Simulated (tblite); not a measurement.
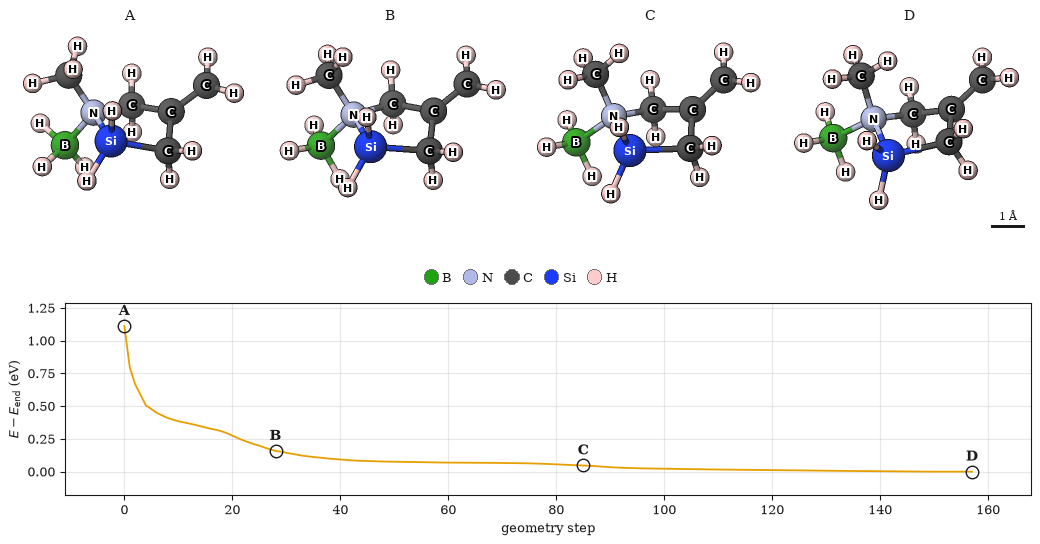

Frames of a relaxation of C5H14BNSi, marked on the history of the run. The picture is a ball-and-stick view, seen from a free direction.

All numbers below come from tblite 0.8.0, GFN2-xTB geometry optimisation, gas phase. 

> What happens along the run?

The atom that moves furthest after the best rigid fit is an H atom (1.20 Å). Largest moves by element: H 1.20 Å, Si 0.49 Å, B 0.45 Å, C 0.42 Å, N 0.19 Å. Among the contacts that change: B–N 1.535 → 1.639 Å, C–H 1.140 → 1.087 Å, C–N 1.420 → 1.460 Å, C–Si 1.875 → 1.910 Å. Among the angles between lasting bonds that change: H–C–H 114.7° → 106.3°, H–B–H 105.6° → 113.0°, C–C–Si 96.6° → 104.1°. Among other motions, torsion angles change about C–N by about 45°, N–Si by about 40°, C–Si by about 30°. The energy falls by 1.112 eV in 157 geometry steps. The run took 2.3 s on 1 thread of Arm Neoverse N1 (shared host). From step 0 to 28: an H atom moves most (0.64 Å), energy −0.954 eV. From step 28 to 85: an H atom moves most (0.61 Å), energy −0.111 eV. From step 85 to 157: an H atom moves most (0.64 Å), energy −0.047 eV.

```csv
step,"E − E(0), eV"
0,0.0000
1,-0.3149
2,-0.4443
3,-0.5246
4,-0.6065
5,-0.6330
6,-0.6623
7,-0.6825
8,-0.7011
9,-0.7148
10,-0.7263
18,-0.8030
25,-0.9130
33,-0.9896
41,-1.0217
49,-1.0349
56,-1.0409
64,-1.0430
72,-1.0459
80,-1.0561
87,-1.0684
95,-1.0856
103,-1.0907
111,-1.0955
118,-1.0987
126,-1.1024
134,-1.1061
142,-1.1098
149,-1.1113
157,-1.1116
```
